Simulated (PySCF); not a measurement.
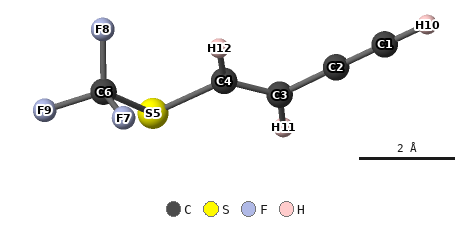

Fig. 1: The structure as given in the input (ball-and-stick view, seen at a tilt; atoms are numbered from 1 in the order of the input). Bond lengths as drawn: C–C 1.20 to 1.41 Å, C–F 1.33 to 1.34 Å, C–H 1.05 to 1.08 Å and C–S 1.76 to 1.83 Å.

**Run report: C$_{5}$H$_{3}$F$_{3}$S, excited-state calculation**

C$_{5}$H$_{3}$F$_{3}$S, computed with TDA PBE0/6-311G**, vertical, gas phase, core orbitals frozen in the response (PySCF 2.14.0).

Some settings of this run were made unusual or wrong on purpose. The geometry comes from this level: GFN2-xTB.

The program's output:
```
damping 2.00 in the first 6 cycles
final grid: 118720 points
cycle   1  E = -889.2700681938  dE =  1.592e+00  |g| = 9.897e-01  |ddm| = 3.313e+00
cycle   2  E = -887.6581846372  dE =  1.612e+00  |g| = 2.982e+00  |ddm| = 1.539e+00
cycle   3  E = -861.2115710869  dE =  2.645e+01  |g| = 9.585e+00  |ddm| = 8.980e+00
cycle   4  E = -510.9692155850  dE =  3.502e+02  |g| = 2.346e+01  |ddm| = 9.754e+01
cycle   5  E = 40.2811069880  dE =  5.513e+02  |g| = 3.333e+01  |ddm| = 2.085e+03
cycle   6  E = -516.3013314762  dE = -5.566e+02  |g| = 3.603e+01  |ddm| = 2.158e+03
cycle   7  E = -118.8977881211  dE =  3.974e+02  |g| = 2.885e+01  |ddm| = 6.685e+01
cycle   8  E = -688.6541859422  dE = -5.698e+02  |g| = 1.823e+01  |ddm| = 6.569e+01
cycle   9  E = -873.8860867827  dE = -1.852e+02  |g| = 6.198e+00  |ddm| = 2.618e+01
cycle  10  E = -806.6981443013  dE =  6.719e+01  |g| = 1.462e+01  |ddm| = 4.953e+01
cycle  11  E = -868.9695339239  dE = -6.227e+01  |g| = 6.804e+00  |ddm| = 4.185e+01
cycle  12  E = -879.8774485846  dE = -1.091e+01  |g| = 4.481e+00  |ddm| = 2.292e+01
cycle  13  E = -879.8614387732  dE =  1.601e-02  |g| = 4.809e+00  |ddm| = 8.264e+00
cycle  14  E = -889.0270731715  dE = -9.166e+00  |g| = 1.555e+00  |ddm| = 6.695e+00
cycle  15  E = -886.6246301765  dE =  2.402e+00  |g| = 2.431e+00  |ddm| = 4.718e+00
cycle  16  E = -889.3869785801  dE = -2.762e+00  |g| = 4.640e-01  |ddm| = 4.677e+00
cycle  17  E = -889.3774744276  dE =  9.504e-03  |g| = 4.754e-01  |ddm| = 7.605e-01
cycle  18  E = -889.4407253872  dE = -6.325e-02  |g| = 1.514e-01  |ddm| = 4.398e-01
cycle  19  E = -889.4449449177  dE = -4.220e-03  |g| = 9.284e-02  |ddm| = 1.832e-01
cycle  20  E = -889.4469638359  dE = -2.019e-03  |g| = 3.347e-02  |ddm| = 9.797e-02
cycle  21  E = -889.4472210227  dE = -2.572e-04  |g| = 7.447e-03  |ddm| = 2.878e-02
cycle  22  E = -889.4472325602  dE = -1.154e-05  |g| = 3.084e-03  |ddm| = 7.334e-03
cycle  23  E = -889.4472343918  dE = -1.832e-06  |g| = 8.867e-04  |ddm| = 2.685e-03
cycle  24  E = -889.4472345465  dE = -1.547e-07  |g| = 2.566e-04  |ddm| = 8.696e-04
cycle  25  E = -889.4472345614  dE = -1.487e-08  |g| = 1.061e-04  |ddm| = 4.003e-04
cycle  26  E = -889.4472345639  dE = -2.591e-09  |g| = 3.098e-05  |ddm| = 1.323e-04
cycle  27  E = -889.4472345641  dE = -1.939e-10  |g| = 7.565e-06  |ddm| = 2.468e-05
converged SCF energy = -889.4472345641

Static polarisability (au): isotropic 75.778, principal 37.513 57.508 132.314

Singlet excitations
state   eV       nm        f      main configurations
  1   4.9322    251.4   0.03488   H->L+1 0.85, H->L 0.11
  2   5.3517    231.7   0.00091   H-1->L 0.97
  3   5.3950    229.8   0.55181   H->L 0.75, H->L+1 0.10
  4   6.1828    200.5   0.00059   H->L+2 0.83
  5   6.4726    191.6   0.01917   H-2->L 0.79
  6   7.0483    175.9   0.01678   H-2->L+1 0.64, H->L+3 0.15, H->L+2 0.11

Triplet excitations (Tamm-Dancoff, eV): 3.1191 4.5640
```

The run was set up as follows.

The input:
```
{"job": {"kind": "uv", "xc": "PBE0", "basis": "6-311G**", "nstates": 6, "ntriplets": 2, "tda": true, "scf": {"damp": 2.0, "max_cycle": 53}}, "charge": 0, "multiplicity": 1}
C      3.319112     0.914573     0.807903
C      2.412415     0.346329     0.261388
C      1.363669    -0.331596    -0.385153
C      0.093048     0.051073    -0.264792
S     -1.217376    -0.769731    -1.115168
C     -2.601383    -0.038346    -0.175227
F     -2.537227    -0.341515     1.123037
F     -2.614305     1.294344    -0.257808
F     -3.759198    -0.485771    -0.641661
H      4.112143     1.408363     1.285172
H      1.637184    -1.182013    -0.994599
H     -0.206883     0.898325     0.330881
```

The first line tells a small driver script what to run in PySCF; the rest is the geometry in Å.

Run as:
```bash
OMP_NUM_THREADS=1 python <driver script> task.json out
```

Outcome:

- outcome: converged
- total energy: −889.447235 hartree
- HOMO: −6.83 eV
- LUMO: −1.26 eV
- dipole moment: 1.05 D
- mean polarisability: 75.78 a.u.
- lowest singlet excitation: 4.93 eV
- hardware: 1 CPU thread, shared host
- wall time: 33 s
- peak memory: 0.81 GiB

What went wrong:

Some settings of this run were drawn to be unusual or wrong. It converged; results that depend on the unusual settings are not reference values.

Hardware: one thread of Arm Neoverse V1. The machine was shared with other jobs.
